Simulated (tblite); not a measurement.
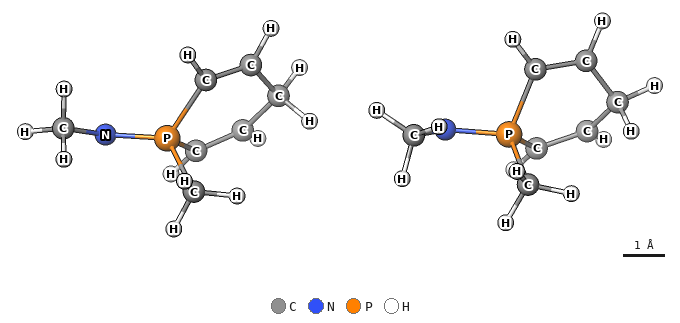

Two geometries of C₇H₁₂NP, drawn at one scale. One is the start of a relaxation, the other its converged end. A ball-and-stick model, seen at a tilt.

These are results of GFN2-xTB geometry optimisation, gas phase (tblite), not measurements. 

Which of the two is the end point?

The left one is the relaxed one. The largest move after the best rigid fit is that of an H atom, 1.42 Å. Largest moves by element: H 1.42 Å, C 0.50 Å, P 0.20 Å, N 0.13 Å. Among the contacts that change: C–P 1.812 → 1.862 Å, C–H 1.137 → 1.090 Å, N–P 1.595 → 1.559 Å, C–P 1.794 → 1.825 Å. Among the angles between lasting bonds that change: N–P–C 107.8° → 121.4°, C–P–C 112.5° → 101.5°, N–P–C 110.1° → 119.3°. Groups turn about C–N by about 40°, C–C by about 20°. After 133 geometry steps the energy has fallen by 0.819 eV. Cost: 1.2 s on 1 thread of Arm Neoverse V1, on a shared host.
